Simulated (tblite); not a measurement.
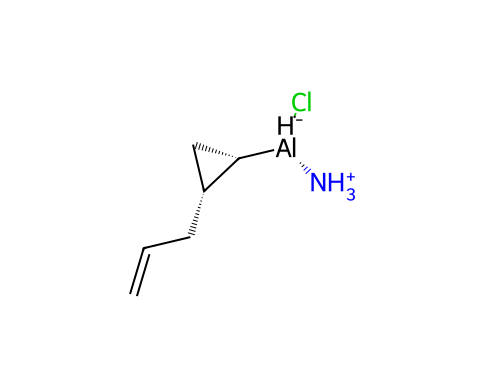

The picture comes from a calculation with tblite.

Q: Give its SMILES.

A: C=CC[C@@H]1C[C@@H]1[Al@@H-]([NH3+])[Cl]

Q: Give the formula, hydrogens included.

A: C6H13AlClN.

Q: An optimisation with GFN2-xTB gave a structure of which point group?

A: C1.

Run time: the GFN2-xTB harmonic vibrations run behind this (22 atoms in its input) took 1.2 s of wall time on one thread of Arm Neoverse V1, with a peak memory of 0.18 GiB. The host was shared with other jobs.
